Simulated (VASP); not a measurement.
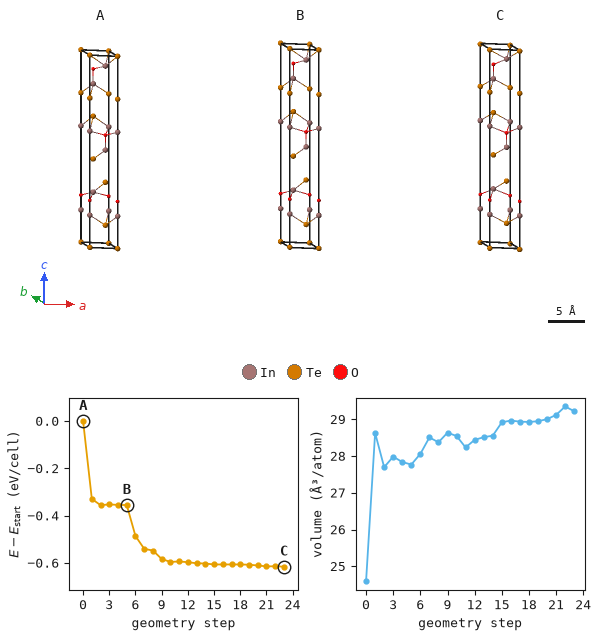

Frames of a relaxation of crystalline In2Te2O (a generated structure, set up in R3m), marked on the history of the run. A ball-and-stick model of the conventional cell (3 times the calculation's cell), seen slightly off an axis. Lengths and directions refer to the drawn axes.

The run lets cell and atoms move.

Method: Kohn-Sham DFT of a periodic cell, PBE, VASP PAW PBE potentials, recommended (VASP).

The input:
```
PREC     = Normal         # precision mode
ENCUT    = 520            # plane-wave cutoff, eV
EDIFF    = 1E-4           # SCF threshold, eV
ISMEAR   = 0              # smearing method
SIGMA    = 0.15           # smearing width, eV
LREAL    = False          # projectors in reciprocal space
LASPH    = True           # aspherical terms in the spheres
NELM     = 60             # most SCF steps
ALGO     = Fast           # electronic algorithm
ISIF     = 3              # what is computed and relaxed
LWAVE    = False          # write WAVECAR
LCHARG   = False          # write CHGCAR
GGA      = PE             # functional
IBRION   = 2              # ionic algorithm
NSW      = 24             # ionic steps
EDIFFG   = -0.08          # ionic threshold
```

Launched with:
```bash
cat potpaw_PBE.64/In_d/POTCAR potpaw_PBE.64/Te/POTCAR potpaw_PBE.64/O/POTCAR > POTCAR
mpirun -np 1 vasp_std > vasp.out
```

**What happens along the run?**

The relaxation stopped without meeting its thresholds, so the last structure isn't shown to be converged. The largest moves relative to the cell, 0.17 Å, are those of In and O atoms. By element the largest moves are O 0.17 Å, In 0.17 Å, Te 0.16 Å. The volume changes by +18.8 %, with a = b 3.950 → 4.239 Å (+7.3 %), c 27.300 → 28.161 Å (+3.2 %). Among the contacts that change: In–O 2.394 → 2.683 Å, In–O 2.102 → 2.046 Å, In–Te 2.771 → 2.823 Å, In–Te 2.835 → 2.845 Å. Bond angles that change, for instance: Te–In–Te 88.3° → 96.3°, In–Te–In 88.3° → 96.3°, Te–In–Te 90.9° → 97.3°. The space group stays R3m (No. 160). The energy falls by 0.616 eV per cell of the calculation in 23 geometry steps. Largest force component: 1.3 eV/Å at the start, 0.14 eV/Å at the end. Pressure: 7.02 GPa at the start and 0.04 GPa at the end. The volume changes by over a tenth within one run on a fixed set of plane waves, so the end point should be relaxed again from the new cell. From step 0 to 5: the O atom moves most (0.05 Å), volume +12.9 %, energy −0.355 eV per cell of the calculation. From step 5 to 23: a Te atom moves most (0.17 Å), volume +5.2 %, energy −0.261 eV per cell of the calculation.

```tsv
step	E − E(0), meV/atom	largest force component, eV/Å	pressure, GPa	volume, Å³/atom
0	0.00	1.2824	7.02	24.592
1	-65.87	1.0175	-1.86	28.627
2	-71.14	1.0135	-0.04	27.696
3	-70.51	0.9732	-1.23	27.983
4	-70.93	1.0481	-1.09	27.836
5	-71.05	1.0374	-0.89	27.768
6	-97.27	0.7923	-0.45	28.059
7	-108.07	1.2760	0.53	28.506
8	-109.55	1.0459	0.06	28.373
9	-116.65	0.8776	0.24	28.636
10	-119.17	0.2597	-0.43	28.544
11	-118.77	0.1422	0.72	28.234
12	-119.39	0.2179	0.48	28.441
13	-120.30	0.1067	0.65	28.512
14	-120.50	0.1748	0.67	28.555
15	-121.31	0.1498	0.03	28.916
16	-121.30	0.1729	-0.19	28.966
17	-121.30	0.1299	-0.15	28.935
18	-121.30	0.1389	-0.09	28.927
19	-121.53	0.1229	0.02	28.946
20	-122.15	0.0861	0.10	29.004
21	-122.94	0.0483	0.32	29.118
22	-122.83	0.1297	0.56	29.348
23	-123.17	0.1354	0.04	29.219
```

Time and hardware: the PBE cell relaxation behind this (5 atoms in its input) lasted 12 min of wall time on one MPI rank of Intel Xeon 6975P-C (Granite Rapids). The host was shared with other jobs, which can slow a run.
